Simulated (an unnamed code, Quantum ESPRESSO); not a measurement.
# Gate doping of honeycomb InP, 1 layer, part 3 of 7

How rigid are the bands of honeycomb InP, 1 layer under field-effect doping?

Quantum ESPRESSO 7.5; plane-wave DFT, LDA, GBRV ultrasoft pseudopotentials; geometry by the unnamed code with PAW datasets.

So far. Step 3 (Self-consistent run: neutral sheet, no gate): The run needed 19 iterations to bring the estimated error under 1e-07 Ry.

## Step 6: Bands along a path: neutral sheet, no gate

The density is frozen and the levels are solved along a path.

g0.bands.in

```
&control
  prefix = 'g0.bands'
  outdir = './out'
  pseudo_dir = './pseudo'
  calculation = 'bands'
  tefield = .true.
  dipfield = .true.
/
&system
  ibrav = 0
  nat = 2
  ntyp = 2
  ecutwfc = 40
  ecutrho = 200
  occupations = 'smearing'
  smearing = 'fd'
  degauss = 0.004
  edir = 3
  emaxpos = 0.245778
  eopreg = 0.01
  eamp = 0.0
  nbnd = 15
/
&electrons
  conv_thr = 1e-07
  mixing_beta = 0.4
  electron_maxstep = 120
  mixing_mode = 'local-TF'
/
ATOMIC_SPECIES
  P   30.9738  p_lda_v1.5.uspp.F.UPF
  In  114.8180  in_lda_v1.4.uspp.F.UPF
CELL_PARAMETERS angstrom
  4.22035101947101 0.00000000000000 -0.00000000000000
  -2.11017550973551 3.65493119574945 -0.00000000000000
  -0.00000000000000 -0.00000000000000 22.50000000000000
ATOMIC_POSITIONS crystal
  P   0.666666666667 0.333333333333 0.488950774493
  In  0.333333333333 0.666666666667 0.511049225507
K_POINTS crystal_b
4
  0.0000000000 0.0000000000 0.0000000000 14
  0.5000000000 0.0000000000 0.0000000000 14
  0.3333333333 0.3333333333 0.0000000000 14
  0.0000000000 0.0000000000 0.0000000000 1
```

The run is started by

```
$ cp -r out/g0.save out/g0.bands.save
$ cp out/g0.xml out/g0.bands.xml
$ OMP_NUM_THREADS=1 mpirun -n 4 pw.x -nk 4 -in g0.bands.in > g0.bands.out
```

The log of the run:

```text
[banner, memory and clock lines left out]
Program PWSCF v.7.5 starts

          URL

     Presently no symmetry can be used with electric field

     Atomic positions and unit cell read from directory:
     ./out/g0.bands.save/

     G-vector sticks info

     bravais-lattice index     =            0
     lattice parameter (alat)  =       7.9753  a.u.
     unit-cell volume          =    2342.1079 (a.u.)^3
     number of atoms/cell      =            2
     number of atomic types    =            2
     number of electrons       =        18.00
     number of Kohn-Sham states=           15
     kinetic-energy cutoff     =      40.0000  Ry
     charge density cutoff     =     200.0000  Ry
     Exchange-correlation=  SLA  PZ   NOGX NOGC
                           (   1   1   0   0   0   0   0)

     celldm(1)=   7.975308  celldm(2)=   0.000000  celldm(3)=   0.000000
     celldm(4)=   0.000000  celldm(5)=   0.000000  celldm(6)=   0.000000

     crystal axes: (cart. coord. in units of alat)
               a(1) = (   1.000000   0.000000  -0.000000 )
               a(2) = (  -0.500000   0.866025  -0.000000 )
               a(3) = (  -0.000000  -0.000000   5.331310 )

     reciprocal axes: (cart. coord. in units 2 pi/alat)
               b(1) = (  1.000000  0.577350  0.000000 )
               b(2) = (  0.000000  1.154701  0.000000 )
               b(3) = (  0.000000  0.000000  0.187571 )

     PseudoPot. # 1 for P  read from file:
     ./pseudo/p_lda_v1.5.uspp.F.UPF
     Pseudo is Ultrasoft + core correction, Zval =  5.0
     Generated by new atomic code, or converted to UPF format
     Using radial grid of  903 points,  6 beta functions with:
                l(1) =   0
                l(2) =   0
                l(3) =   1
                l(4) =   1
                l(5) =   2
                l(6) =   2
     Q(r) pseudized with  8 coefficients,  rinner =    1.300   1.300   1.300
                                                       1.300   1.300

     PseudoPot. # 2 for In read from file:
     ./pseudo/in_lda_v1.4.uspp.F.UPF
     Pseudo is Ultrasoft + core correction, Zval = 13.0
     Generated by new atomic code, or converted to UPF format
     Using radial grid of  889 points,  6 beta functions with:
                l(1) =   0
                l(2) =   0
                l(3) =   1
                l(4) =   1
                l(5) =   2
                l(6) =   2
     Q(r) pseudized with  6 coefficients,  rinner =    1.400   1.400   1.400
                                                       1.400   1.400

     atomic species   valence    mass     pseudopotential
     P                 5.00    30.97380     P ( 1.00)
     In               13.00   114.81800     In( 1.00)

     No symmetry found

   Cartesian axes

     site n.     atom                  positions (alat units)
         1        P      tau(   1) = (   0.5000000   0.2886751   2.6067482  )
         2        In     tau(   2) = (  -0.0000000   0.5773503   2.7245619  )

     number of k points=    43  Fermi-Dirac smearing, width (Ry)=  0.0040
                       cart. coord. in units 2pi/alat
        k(    1) = (   0.0000000   0.0000000   0.0000000), wk =   0.0465116
        k(    2) = (   0.0357143   0.0206197   0.0000000), wk =   0.0465116
        k(    3) = (   0.0714286   0.0412393   0.0000000), wk =   0.0465116
        k(    4) = (   0.1071429   0.0618590   0.0000000), wk =   0.0465116
        k(    5) = (   0.1428571   0.0824786   0.0000000), wk =   0.0465116
        k(    6) = (   0.1785714   0.1030983   0.0000000), wk =   0.0465116
        k(    7) = (   0.2142857   0.1237179   0.0000000), wk =   0.0465116
        k(    8) = (   0.2500000   0.1443376   0.0000000), wk =   0.0465116
        k(    9) = (   0.2857143   0.1649572   0.0000000), wk =   0.0465116
        k(   10) = (   0.3214286   0.1855769   0.0000000), wk =   0.0465116
        k(   11) = (   0.3571429   0.2061965   0.0000000), wk =   0.0465116
        k(   12) = (   0.3928571   0.2268162   0.0000000), wk =   0.0465116
        k(   13) = (   0.4285714   0.2474358   0.0000000), wk =   0.0465116
        k(   14) = (   0.4642857   0.2680555   0.0000000), wk =   0.0465116
        k(   15) = (   0.5000000   0.2886751   0.0000000), wk =   0.0465116
        k(   16) = (   0.4880952   0.3092948   0.0000000), wk =   0.0465116
        k(   17) = (   0.4761905   0.3299144   0.0000000), wk =   0.0465116
        k(   18) = (   0.4642857   0.3505341   0.0000000), wk =   0.0465116
        k(   19) = (   0.4523810   0.3711537   0.0000000), wk =   0.0465116
        k(   20) = (   0.4404762   0.3917734   0.0000000), wk =   0.0465116
        k(   21) = (   0.4285714   0.4123930   0.0000000), wk =   0.0465116
        k(   22) = (   0.4166667   0.4330127   0.0000000), wk =   0.0465116
        k(   23) = (   0.4047619   0.4536324   0.0000000), wk =   0.0465116
        k(   24) = (   0.3928571   0.4742520   0.0000000), wk =   0.0465116
        k(   25) = (   0.3809524   0.4948717   0.0000000), wk =   0.0465116
        k(   26) = (   0.3690476   0.5154913   0.0000000), wk =   0.0465116
        k(   27) = (   0.3571429   0.5361110   0.0000000), wk =   0.0465116
        k(   28) = (   0.3452381   0.5567306   0.0000000), wk =   0.0465116
        k(   29) = (   0.3333333   0.5773503   0.0000000), wk =   0.0465116
        k(   30) = (   0.3095238   0.5361110   0.0000000), wk =   0.0465116
        k(   31) = (   0.2857143   0.4948717   0.0000000), wk =   0.0465116
        k(   32) = (   0.2619048   0.4536324   0.0000000), wk =   0.0465116
        k(   33) = (   0.2380952   0.4123930   0.0000000), wk =   0.0465116
        k(   34) = (   0.2142857   0.3711537   0.0000000), wk =   0.0465116
        k(   35) = (   0.1904762   0.3299144   0.0000000), wk =   0.0465116
        k(   36) = (   0.1666667   0.2886751   0.0000000), wk =   0.0465116
        k(   37) = (   0.1428571   0.2474358   0.0000000), wk =   0.0465116
        k(   38) = (   0.1190476   0.2061965   0.0000000), wk =   0.0465116
        k(   39) = (   0.0952381   0.1649572   0.0000000), wk =   0.0465116
        k(   40) = (   0.0714286   0.1237179   0.0000000), wk =   0.0465116
        k(   41) = (   0.0476190   0.0824786   0.0000000), wk =   0.0465116
        k(   42) = (   0.0238095   0.0412393   0.0000000), wk =   0.0465116
        k(   43) = (   0.0000000   0.0000000   0.0000000), wk =   0.0465116

     Dense  grid:   111677 G-vectors     FFT dimensions: (  36,  36, 192)

     Smooth grid:    79881 G-vectors     FFT dimensions: (  36,  36, 180)

     The potential is recalculated from file :
     ./out/g0.bands.save/charge-density

     negative rho (up, down):  3.036E-04 0.000E+00

     Adding external electric field

[...]
-3.8862  -1.7851   0.1957   1.1885   1.4536   1.7024   1.7376

          k = 0.1429 0.0825 0.0000 (  9956 PWs)   bands (ev):

   -17.5050 -17.3977 -17.3859 -17.2902 -17.2837 -13.3998  -5.7434  -4.7566
    -4.0134  -1.5018   0.2183   1.1843   1.5476   1.8049   2.0034

          k = 0.1786 0.1031 0.0000 (  9976 PWs)   bands (ev):

   -17.5050 -17.3968 -17.3806 -17.2923 -17.2822 -13.3055  -6.0684  -4.8064
    -4.1555  -1.3007   0.1893   1.2881   1.6682   1.9306   2.1387

          k = 0.2143 0.1237 0.0000 (  9994 PWs)   bands (ev):

   -17.5060 -17.3948 -17.3749 -17.2946 -17.2802 -13.1931  -6.4662  -4.7555
    -4.3028  -1.1894   0.1079   1.4665   1.8228   2.0597   2.2389

          k = 0.2500 0.1443 0.0000 (  9992 PWs)   bands (ev):

   -17.5081 -17.3918 -17.3693 -17.2968 -17.2777 -13.0649  -6.8821  -4.6533
    -4.4477  -1.1565  -0.0096   1.6282   2.0301   2.2012   2.4571

          k = 0.2857 0.1650 0.0000 ( 10006 PWs)   bands (ev):

   -17.5111 -17.3882 -17.3641 -17.2989 -17.2747 -12.9243  -7.2895  -4.5836
    -4.5227  -1.1810  -0.1531   1.7491   2.2716   2.3971   2.7702

          k = 0.3214 0.1856 0.0000 ( 10016 PWs)   bands (ev):

   -17.5146 -17.3843 -17.3596 -17.3008 -17.2714 -12.7764  -7.6725  -4.7057
    -4.3762  -1.2420  -0.3134   1.8733   2.5232   2.6394   3.1311

          k = 0.3571 0.2062 0.0000 ( 10018 PWs)   bands (ev):

   -17.5182 -17.3804 -17.3560 -17.3023 -17.2679 -12.6283  -8.0182  -4.8103
    -4.2243  -1.3234  -0.4758   2.0252   2.7936   2.9080   3.4587

          k = 0.3929 0.2268 0.0000 ( 10006 PWs)   bands (ev):

   -17.5215 -17.3771 -17.3532 -17.3033 -17.2648 -12.4899  -8.3131  -4.8943
    -4.0790  -1.4131  -0.6219   2.2062   3.0874   3.1893   3.6393

          k = 0.4286 0.2474 0.0000 ( 10030 PWs)   bands (ev):

   -17.5242 -17.3747 -17.3514 -17.3041 -17.2623 -12.3745  -8.5418  -4.9557
    -3.9550  -1.4982  -0.7352   2.4033   3.3745   3.4519   3.7170

          k = 0.4643 0.2681 0.0000 ( 10014 PWs)   bands (ev):

   -17.5259 -17.3731 -17.3502 -17.3045 -17.2606 -12.2966  -8.6882  -4.9931
    -3.8698  -1.5616  -0.8055   2.5838   3.4044   3.7749   3.9310

          k = 0.5000 0.2887 0.0000 ( 10006 PWs)   bands (ev):

   -17.5264 -17.3726 -17.3498 -17.3046 -17.2600 -12.2689  -8.7388  -5.0057
    -3.8391  -1.5853  -0.8292   2.6682   3.3571   4.0704   4.1477

          k = 0.4881 0.3093 0.0000 ( 10030 PWs)   bands (ev):

   -17.5261 -17.3728 -17.3500 -17.3045 -17.2602 -12.2665  -8.7380  -5.0316
    -3.8329  -1.5735  -0.8074   2.6675   3.3591   4.0229   4.1513

          k = 0.4762 0.3299 0.0000 ( 10022 PWs)   bands (ev):

   -17.5251 -17.3730 -17.3502 -17.3044 -17.2606 -12.2592  -8.7355  -5.1052
    -3.8156  -1.5428  -0.7401   2.6643   3.3648   3.8850   4.1621

          k = 0.4643 0.3505 0.0000 ( 10034 PWs)   bands (ev):

   -17.5236 -17.3735 -17.3506 -17.3041 -17.2615 -12.2473  -8.7318  -5.2165
    -3.7904  -1.5043  -0.6234   2.6556   3.3739   3.7153   4.1794

          k = 0.4524 0.3712 0.0000 ( 10034 PWs)   bands (ev):

   -17.5215 -17.3741 -17.3511 -17.3037 -17.2626 -12.2311  -8.7271  -5.3535
    -3.7603  -1.4683  -0.4567   2.6355   3.3851   3.5529   4.2020

          k = 0.4405 0.3918 0.0000 ( 10032 PWs)   bands (ev):

   -17.5190 -17.3749 -17.3516 -17.3033 -17.2639 -12.2111  -8.7222  -5.5048
    -3.7270  -1.4402  -0.2452   2.5960   3.3916   3.4235   4.2277

          k = 0.4286 0.4124 0.0000 ( 10028 PWs)   bands (ev):

   -17.5162 -17.3757 -17.3522 -17.3027 -17.2655 -12.1878  -8.7178  -5.6609
    -3.6917  -1.4212   0.0020   2.5305   3.3146   3.4166   4.2532

          k = 0.4167 0.4330 0.0000 ( 10020 PWs)   bands (ev):

   -17.5133 -17.3765 -17.3528 -17.3020 -17.2671 -12.1620  -8.7147  -5.8138
    -3.6552  -1.4103   0.2745   2.4406   3.2534   3.4330   4.2752

          k = 0.4048 0.4536 0.0000 ( 10040 PWs)   bands (ev):

   -17.5105 -17.3774 -17.3535 -17.3012 -17.2689 -12.1348  -8.7138  -5.9569
    -3.6182  -1.4063   0.5615   2.3364   3.2166   3.4557   4.2934

          k = 0.3929 0.4743 0.0000 ( 10034 PWs)   bands (ev):

   -17.5079 -17.3780 -17.3541 -17.3004 -17.2706 -12.1073  -8.7156  -6.0850
    -3.5818  -1.4081   0.8514   2.2300   3.1912   3.4893   4.3126

          k = 0.3810 0.4949 0.0000 ( 10032 PWs)   bands (ev):

   -17.5056 -17.3785 -17.3546 -17.2997 -17.2722 -12.0809  -8.7204  -6.1938
    -3.5473  -1.4144   1.1306   2.1306   3.1726   3.5367   4.3381

          k = 0.3690 0.5155 0.0000 ( 10014 PWs)   bands (ev):

   -17.5037 -17.3787 -17.3550 -17.2989 -17.2736 -12.0572  -8.7278  -6.2800
    -3.5166  -1.4236   1.3819   2.0431   3.1678   3.5946   4.3685

          k = 0.3571 0.5361 0.0000 ( 10008 PWs)   bands (ev):

   -17.5024 -17.3788 -17.3554 -17.2982 -17.2747 -12.0380  -8.7363  -6.3419
    -3.4917  -1.4338   1.5860   1.9681   3.1893   3.6503   4.3697

          k = 0.3452 0.5567 0.0000 ( 10006 PWs)   bands (ev):

   -17.5017 -17.3787 -17.3557 -17.2978 -17.2754 -12.0251  -8.7438  -6.3786
    -3.4750  -1.4421   1.7288   1.9030   3.2378   3.6772   4.3142

          k = 0.3333 0.5774 0.0000 ( 10020 PWs)   bands (ev):

   -17.5015 -17.3787 -17.3558 -17.2977 -17.2757 -12.0204  -8.7470  -6.3906
    -3.4689  -1.4456   1.7951   1.8603   3.2725   3.6718   4.3185

          k = 0.3095 0.5361 0.0000 ( 10002 PWs)   bands (ev):

   -17.5022 -17.3790 -17.3554 -17.2982 -17.2748 -12.0420  -8.7267  -6.3461
    -3.4969  -1.4259   1.6560   1.9386   3.0840   3.7337   4.1470

          k = 0.2857 0.4949 0.0000 ( 10014 PWs)   bands (ev):

   -17.5038 -17.3803 -17.3546 -17.2993 -17.2731 -12.1112  -8.6491  -6.2238
    -3.5843  -1.3574   1.4481   2.0160   2.7757   3.5226   4.0869

          k = 0.2619 0.4536 0.0000 ( 10026 PWs)   bands (ev):

   -17.5056 -17.3825 -17.3538 -17.3004 -17.2716 -12.2265  -8.4986  -6.0408
    -3.7251  -1.2393   1.2213   1.9851   2.6230   3.1673   3.6923

          k = 0.2381 0.4124 0.0000 ( 10032 PWs)   bands (ev):

   -17.5069 -17.3853 -17.3538 -17.3009 -17.2710 -12.3778  -8.2725  -5.8122
    -3.9024  -1.0873   0.9966   1.7671   2.7273   2.8245   3.3043

          k = 0.2143 0.3712 0.0000 ( 10032 PWs)   bands (ev):

   -17.5073 -17.3884 -17.3550 -17.3007 -17.2717 -12.5507  -7.9773  -5.5510
    -4.0974  -0.9291   0.7878   1.5065   2.5200   2.8851   2.9570

          k = 0.1905 0.3299 0.0000 ( 10008 PWs)   bands (ev):

   -17.5069 -17.3914 -17.3577 -17.2997 -17.2735 -12.7314  -7.6229  -5.2689
    -4.2935  -0.8035   0.6100   1.2792   2.2644   2.6451   2.7541

          k = 0.1667 0.2887 0.0000 ( 10018 PWs)   bands (ev):

   -17.5061 -17.3942 -17.3622 -17.2982 -17.2760 -12.9084  -7.2209  -4.9783
    -4.4765  -0.7588   0.4824   1.1090   2.0602   2.3903   2.4953

          k = 0.1429 0.2474 0.0000 (  9994 PWs)   bands (ev):

   -17.5050 -17.3963 -17.3681 -17.2961 -17.2786 -13.0732  -6.7848  -4.7054
    -4.6197  -0.8303   0.4085   1.0068   1.8956   2.2014   2.2615

          k = 0.1190 0.2062 0.0000 (  9986 PWs)   bands (ev):

   -17.5044 -17.3977 -17.3750 -17.2938 -17.2810 -13.2196  -6.3352  -4.7576
    -4.4108  -1.0130   0.3570   0.9784   1.7456   2.0367   2.1246

          k = 0.0952 0.1650 0.0000 (  9966 PWs)   bands (ev):

   -17.5045 -17.3983 -17.3820 -17.2913 -17.2829 -13.3436  -5.9163  -4.7898
    -4.1692  -1.2824   0.2980   1.0184   1.6061   1.8707   2.0829

          k = 0.0714 0.1237 0.0000 (  9934 PWs)   bands (ev):

   -17.5052 -17.3982 -17.3883 -17.2891 -17.2843 -13.4423  -5.6233  -4.6550
    -3.9680  -1.6208   0.2308   1.1087   1.4889   1.7372   1.8963

          k = 0.0476 0.0825 0.0000 (  9918 PWs)   bands (ev):

   -17.5063 -17.3978 -17.3931 -17.2874 -17.2853 -13.5138  -5.5103  -4.3167
    -3.8181  -2.0106   0.1682   1.2225   1.4022   1.5959   1.6521

          k = 0.0238 0.0412 0.0000 (  9872 PWs)   bands (ev):

   -17.5072 -17.3972 -17.3960 -17.2863 -17.2857 -13.5572  -5.4875  -3.9137
    -3.7260  -2.4021   0.1239   1.3205   1.3507   1.4234   1.5880

          k = 0.0000 0.0000 0.0000 (  9877 PWs)   bands (ev):

   -17.5076 -17.3971 -17.3971 -17.2859 -17.2859 -13.5717  -5.4856  -3.6949
    -3.6949  -2.6122   0.1079   1.3293   1.3649   1.3649   1.5673

     XML data file, pseudopotentials, collected wavefunctions

[key lines of the parts left out:]
Dipole field          0.0008 Ry au,
```

This step gave:

- valence top, on the run's zero: -3.469 eV
- gap by band count: 0.8568 eV

Band numbers count within the set of bands kept for display. Electronic bands along the path, in eV, zero at the highest filled level of the SCF mesh; v1 is the highest filled band, c1 the lowest empty one:

| point | v3 | v2 | v1 | c1 | c2 | c3 | c4 |
| --- | --- | --- | --- | --- | --- | --- | --- |
| Γ | -2.02 | -0.23 | -0.23 | 0.86 | 3.58 | 4.80 | 4.83 |
| M | -5.27 | -1.54 | -0.37 | 1.88 | 2.64 | 6.14 | 6.83 |
| K | -5.28 | -2.92 | 0.00 | 2.02 | 5.26 | 5.33 | 6.74 |
| Γ | -2.02 | -0.23 | -0.23 | 0.86 | 3.58 | 4.80 | 4.83 |

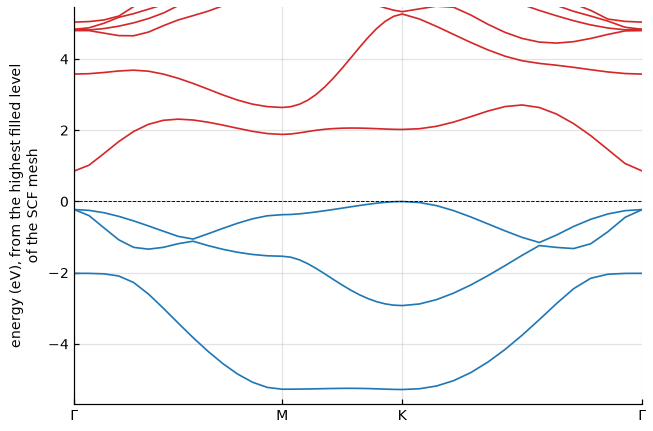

Electronic bands along the path; lines of filled and empty bands in two colours.

Along this path the valence top lies at K and the conduction bottom at Γ.

[end of part 3 of 7]

[Logs are printed without paths, hosts, clocks, repeated set-up lines and the standing remarks that a program may print on its own settings, such as how far it seeks lower states.]

[Hosts, paths, dates, database ids (printed as entryN), source tags and the programs' standing remarks are cut or masked in the printed files.]

[Maps of the electrostatic potential energy from the unnamed code leave out the sawtooth potential of an applied field or a dipole correction, so their vacuum need not be flat; planar profiles and work functions include it.]
